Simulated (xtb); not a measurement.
# Geometry relaxation, with input and output: CuN3H9Cl3 (charge −1) (part 1 of 5)

- system: CuN3H9Cl3, charge −1, multiplicity 2
- method: GFN1-xTB (xtb 6.7.1)

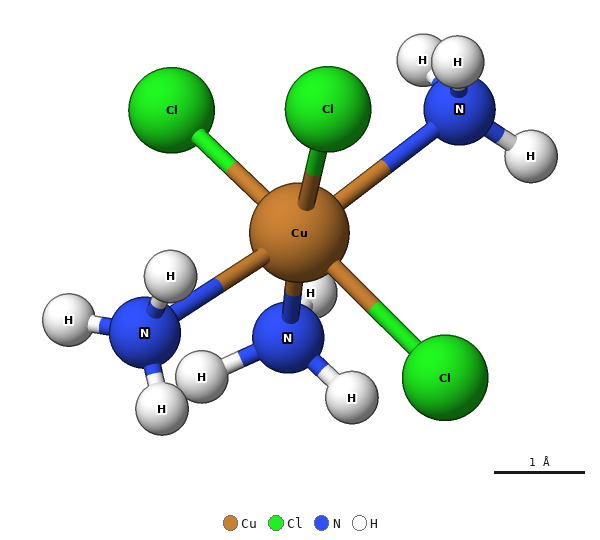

Fig. 1: The structure as given in the input (ball-and-stick view, seen at a tilt). Sticks mark near contacts.

### The input (coord)
```
$coord
      0.529312287508      0.078725990352     -0.062701112815  cu
      0.006935294877     -0.072792250321      4.399943822272  cl
      0.032956823613     -0.246023444165     -4.315435269979  cl
      4.983510146818     -0.040685803463     -0.004062911168  cl
     -3.218808302598     -0.017253199518      0.081749552151  n
     -3.931064976230     -1.594097369689     -0.793722766865  h
     -3.884048590250      1.740192096384     -0.621625408696  h
     -3.543160894628     -0.197911017032      1.921530215303  h
      0.865966996610      4.622213409051     -0.061151537393  n
      0.252013875980      5.312492567854     -1.592264335348  h
      2.801594568803      4.303454406349      0.090253319712  h
      0.259780650352      5.342161268011      1.341289808737  h
      1.002121763889     -4.505522820855     -0.061416099050  n
      0.544959219820     -5.037008293406     -1.689471847199  h
     -0.000075589045     -5.437120005773      1.327759369685  h
      2.849555817846     -4.258157671142     -0.149987562512  h
$end
```

Launch command:
```bash
xtb coord -o normal --chrg -1 -u 1 --gfn 1 --parallel 1 > coord.out 2> xtb.err
```

### What the program printed
```
* xtb version 6.7.1
   ID    Z sym.   atoms
    1   29 cu     1
    2   17 cl     2-4
    3    7 n      5, 9, 13
    4    1 h      6-8, 10-12, 14-16

           -------------------------------------------------
          |                Calculation Setup                |
           -------------------------------------------------

          program call               : xtb coord -o normal --chrg -1 -u 1 --gfn 1 --parallel 1
          coordinate file            : coord
          omp threads                :                     1

molecular fragmentation (1/2 indicates fragments):
1111111122222222
# atoms in fragment 1/2:     8     8
 fragment masses (1/2) :      186.94       34.06
CMA distance (Bohr)    :   0.183
constraining FC (au)   :  0.0500

           -------------------------------------------------
          |                 G F N 1 - x T B                 |
           -------------------------------------------------

      * Hamiltonian:
        H0-scaling (s, p, d)           1.850000    2.250000    2.000000
        zeta-weighting                 0.000000
      * Dispersion:
        s8                             2.400000
        a1                             0.630000
        a2                             5.000000
        s9                             0.000000
      * Repulsion:
        kExp                           1.500000
        rExp                           1.000000
      * Coulomb:
        alpha                          2.000000
        third order                    atomic
        anisotropic                    false
      * Halogen bond correction:
        rad-scale                      1.300000
        damping                        0.440000

          ...................................................
          :                      SETUP                      :
          :.................................................:
          :  # basis functions                  70          :
          :  # atomic orbitals                  66          :
          :  # shells                           36          :
          :  # electrons                        57          :
          :  # halogen bonds                     9          :
          :  max. iterations                   250          :
          :  Hamiltonian                  GFN1-xTB          :
          :  restarted?                      false          :
          :  GBSA solvation                  false          :
          :  PC potential                    false          :
          :  electronic temp.          300.0000000     K    :
          :  accuracy                    1.0000000          :
          :  -> integral cutoff          0.2500000E+02      :
          :  -> integral neglect         0.1000000E-07      :
          :  -> SCF convergence          0.1000000E-05 Eh   :
          :  -> wf. convergence          0.2000000E-04 e    :
          :  Broyden damping             0.4000000          :
          :  net charge                         -1          :
          :  unpaired electrons                  1          :
          ...................................................

 iter      E             dE          RMSdq      gap      omega  full diag
   1    -32.2608963 -0.322609E+02  0.720E+00    5.79       0.0  T
   2    -32.3441508 -0.832545E-01  0.424E+00    5.38       1.0  T
   3    -32.3469897 -0.283899E-02  0.126E+00    5.46       1.0  T
   4    -32.3469981 -0.834165E-05  0.160E-01    5.44       1.0  T
   5    -32.3470931 -0.949859E-04  0.986E-03    5.41       2.5  T
   6    -32.3470934 -0.297630E-06  0.267E-03    5.42       9.4  T
   7    -32.3470934 -0.133118E-07  0.788E-04    5.42      31.7  T
   8    -32.3470934 -0.598241E-09  0.130E-04    5.42     192.6  T
   9    -32.3470934 -0.695763E-10  0.444E-05    5.42     563.1  T

   *** convergence criteria satisfied after 9 iterations ***

         #    Occupation            Energy/Eh            Energy/eV
      -------------------------------------------------------------
         1        2.0000           -0.7176271             -19.5276
       ...           ...                  ...                  ...
        23        2.0000           -0.3030276              -8.2458
        24        2.0000           -0.2964218              -8.0660
        25        2.0000           -0.2670340              -7.2664
        26        2.0000           -0.2663208              -7.2470
        27        2.0000           -0.2647613              -7.2045
        28        2.0000           -0.2503728              -6.8130
        29        1.0000           -0.2304289              -6.2703 (HOMO)
        30                         -0.0313092              -0.8520 (LUMO)
        31                         -0.0137131              -0.3732
        32                         -0.0003644              -0.0099
        33                          0.0385729               1.0496
        34                          0.0614218               1.6714
       ...                                ...                  ...
        66                          1.0810401              29.4166
      -------------------------------------------------------------
                  HL-Gap            0.1991197 Eh            5.4183 eV
             Fermi-level           -0.1856349 Eh           -5.0514 eV

 SCC (total)                   0 d,  0 h,  0 min,  0.026 sec
 SCC setup                      ...        0 min,  0.000 sec (  0.641%)
 Dispersion                     ...        0 min,  0.000 sec (  0.276%)
 classical contributions        ...        0 min,  0.000 sec (  0.150%)
 integral evaluation            ...        0 min,  0.006 sec ( 24.184%)
 iterations                     ...        0 min,  0.007 sec ( 25.340%)
 molecular gradient             ...        0 min,  0.013 sec ( 47.933%)
 printout                       ...        0 min,  0.000 sec (  1.422%)

         :::::::::::::::::::::::::::::::::::::::::::::::::::::
         ::                     SUMMARY                     ::
         :::::::::::::::::::::::::::::::::::::::::::::::::::::
         :: total energy             -32.134844033975 Eh    ::
         :: gradient norm              0.249923514196 Eh/a0 ::
         :: HOMO-LUMO gap              5.418323011145 eV    ::
         ::.................................................::
         :: SCC energy               -32.347093381815 Eh    ::
         :: -> electrostatic           0.143791418890 Eh    ::
         :: repulsion energy           0.221533399424 Eh    ::
         :: dispersion energy         -0.009284051585 Eh    ::
         :: halogen bond corr.         0.000000000000 Eh    ::
         :: add. restraining           0.000000000000 Eh    ::
         :: total charge              -0.999999999991 e     ::
         :::::::::::::::::::::::::::::::::::::::::::::::::::::

      -----------------------------------------------------------
     |                   =====================                   |
     |                        A N C O P T                        |
     |                   =====================                   |
     |               Approximate Normal Coordinate               |
     |                Rational Function Optimizer                |
      -----------------------------------------------------------
      -----------------------------------------------------------
     |                   =====================                   |
     |                        A N C O P T                        |
     |                   =====================                   |
     |               Approximate Normal Coordinate               |
     |                Rational Function Optimizer                |
      -----------------------------------------------------------

          ...................................................
          :                      SETUP                      :
          :.................................................:
          :   optimization level            normal          :
          :   max. optcycles                   200          :
          :   ANC micro-cycles                  20          :
          :   degrees of freedom                42          :
          :.................................................:
          :   RF solver                   davidson          :
          :   write xtbopt.log                true          :
          :   linear?                        false          :
          :   energy convergence         0.5000000E-05 Eh   :
          :   grad. convergence          0.1000000E-02 Eh/α :
          :   maxmium RF displ.          1.0000000          :
          :   Hlow (freq-cutoff)         0.1000000E-01      :
          :   Hmax (freq-cutoff)         5.0000000          :
          :   S6 in model hess.         20.0000000          :
          ...................................................

generating ANC from exact Hessian ...
Using Lindh-Hessian (1995)
 Shifting diagonal of input Hessian by    1.4752186910864166E-002
 Lowest  eigenvalues of input Hessian
    0.010000    0.014068    0.000000    0.000000    0.000000    0.000000
    0.000000    0.000000    0.014887    0.015607    0.015788    0.015833
    0.015943    0.016385    0.016600    0.016934    0.017372    0.017597
 Highest eigenvalues
    1.363635    1.396432    1.604351    1.669727    1.731044    1.899742

........................................................................
.............................. CYCLE    1 ..............................
........................................................................

 iter      E             dE          RMSdq      gap      omega  full diag
   1    -32.3470934 -0.323471E+02  0.580E-06    5.42       0.0  T
   2    -32.3470934 -0.341061E-12  0.274E-06    5.42    9133.6  T
   3    -32.3470934  0.710543E-14  0.115E-06    5.42   21791.0  T
     SCC iter.                  ...        0 min,  0.003 sec
     gradient                   ...        0 min,  0.013 sec
 * total energy  :   -32.1348440 Eh     change       -0.4597212E-11 Eh
   gradient norm :     0.2499234 Eh/α   predicted     0.0000000E+00 (-100.00%)
   displ. norm   :     0.3352681 α      lambda       -0.5794987E-01
   maximum displ.:     0.1402522 α      in ANC's #21, #29, #23, ...

........................................................................
.............................. CYCLE    2 ..............................
........................................................................

 iter      E             dE          RMSdq      gap      omega  full diag
   1    -32.3412351 -0.323412E+02  0.250E-01    5.53       0.0  T
   2    -32.3413639 -0.128820E-03  0.117E-01    5.56       1.0  T
   3    -32.3413796 -0.157600E-04  0.250E-02    5.57       1.0  T
   4    -32.3413802 -0.513451E-06  0.288E-03    5.56       8.7  T
   5    -32.3413802 -0.312887E-07  0.541E-04    5.56      46.2  T
   6    -32.3413802 -0.766356E-09  0.147E-04    5.56     169.5  T
   7    -32.3413802 -0.671534E-10  0.312E-05    5.56     800.1  T
     SCC iter.                  ...        0 min,  0.005 sec
     gradient                   ...        0 min,  0.013 sec
 * total energy  :   -32.1693370 Eh     change       -0.3449294E-01 Eh
   gradient norm :     0.0522074 Eh/α   predicted    -0.3223185E-01 (  -6.56%)
   displ. norm   :     0.3197700 α      lambda       -0.1084523E-01
   maximum displ.:     0.1449600 α      in ANC's #21, #13, #29, ...

........................................................................
.............................. CYCLE    3 ..............................
........................................................................

 iter      E             dE          RMSdq      gap      omega  full diag
   1    -32.3431348 -0.323431E+02  0.200E-01    5.63       0.0  T
   2    -32.3432314 -0.965263E-04  0.906E-02    5.64       1.0  T
   3    -32.3432418 -0.104314E-04  0.217E-02    5.65       1.2  T
   4    -32.3432421 -0.345996E-06  0.173E-03    5.65      14.5  T
   5    -32.3432422 -0.109517E-07  0.450E-04    5.65      55.5  T
   6    -32.3432422 -0.303395E-09  0.125E-04    5.65     199.5  T
   7    -32.3432422 -0.628262E-10  0.222E-05    5.65    1126.3  T
     SCC iter.                  ...        0 min,  0.005 sec
     gradient                   ...        0 min,  0.013 sec
 * total energy  :   -32.1767385 Eh     change       -0.7401492E-02 Eh
   gradient norm :     0.0258614 Eh/α   predicted    -0.5977093E-02 ( -19.24%)
   displ. norm   :     0.2596137 α      lambda       -0.3579200E-02
   maximum displ.:     0.1014135 α      in ANC's #21, #5, #12, ...

........................................................................
.............................. CYCLE    4 ..............................
........................................................................

 iter      E             dE          RMSdq      gap      omega  full diag
   1    -32.3387134 -0.323387E+02  0.154E-01    5.69       0.0  T
   2    -32.3387721 -0.586856E-04  0.696E-02    5.70       1.0  T
   3    -32.3387782 -0.604435E-05  0.173E-02    5.70       1.4  T
   4    -32.3387784 -0.223671E-06  0.149E-03    5.70      16.7  T
   5    -32.3387784 -0.617113E-08  0.321E-04    5.70      77.9  T
   6    -32.3387784 -0.218328E-09  0.860E-05    5.70     290.7  T
   7    -32.3387784 -0.281091E-10  0.189E-05    5.70    1321.3  T
     SCC iter.                  ...        0 min,  0.005 sec
     gradient                   ...        0 min,  0.013 sec
 * total energy  :   -32.1787806 Eh     change       -0.2042132E-02 Eh
   gradient norm :     0.0192023 Eh/α   predicted    -0.1910221E-02 (  -6.46%)
   displ. norm   :     0.1224923 α      lambda       -0.6946999E-03
   maximum displ.:     0.0588768 α      in ANC's #5, #21, #10, ...

........................................................................
.............................. CYCLE    5 ..............................
........................................................................
```

Run time: the xtb run behind this (16 atoms in its input) took 0.63 s (wall time) on one thread of Intel Xeon at 2.7 GHz. The host was shared with other jobs.
